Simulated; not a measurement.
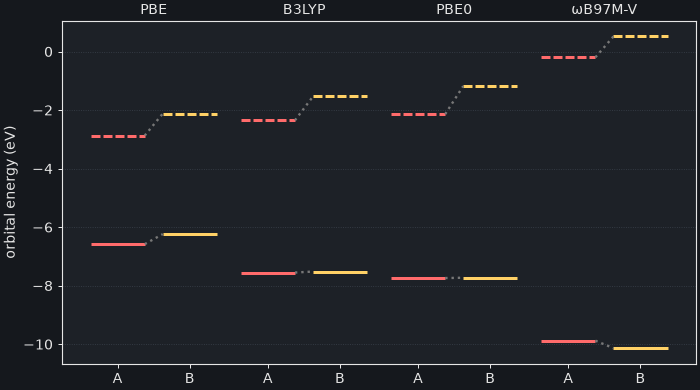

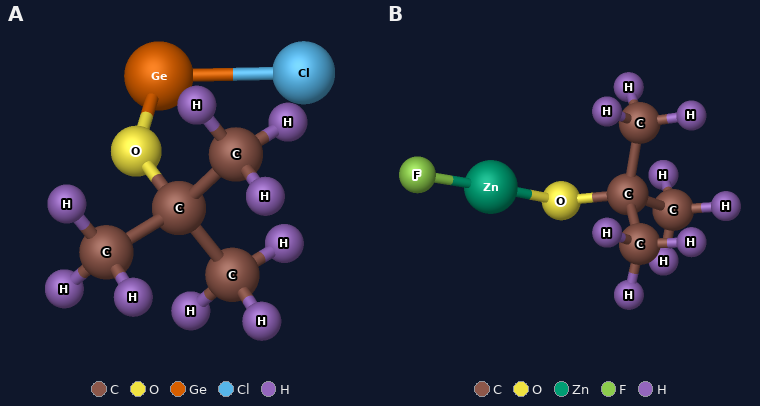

One change: A, C₄H₉ClGeO (SMILES CC(C)(C)[O][Ge][Cl]), becomes B, C₄H₉FOZn (SMILES CC(C)(C)[O][Zn][F]). GeCl (bound through Ge) on O is replaced by ZnF (bound through Zn). HOMO (solid) and LUMO (dashed) computed in def2-TZVPP at PBE0-D4/def2-TZVP geometries, both minima by their frequencies, gas phase. Empty levels above zero depend strongly on the basis.

Question: What does the change do to HOMO and LUMO?

Answer: PBE: the HOMO rises by 0.34 eV, the LUMO rises by 0.75 eV, and the separation goes from 3.71 to 4.12 eV. B3LYP: the HOMO rises by 0.03 eV, the LUMO rises by 0.82 eV, and the separation goes from 5.20 to 5.98 eV. PBE0: the HOMO hardly moves, the LUMO rises by 0.96 eV, and the separation goes from 5.60 to 6.55 eV. ωB97M-V: the HOMO falls by 0.26 eV, the LUMO rises by 0.71 eV, and the separation goes from 9.68 to 10.65 eV.

Question: Do the functionals agree on the effect?

Answer: Not on every direction; the HOMO shift lies between −0.26 and 0.34 eV and the LUMO shift between 0.71 and 0.96 eV, while the separations themselves differ by up to 6.5 eV between functionals.

Caveats: one conformer of each flexible molecule.
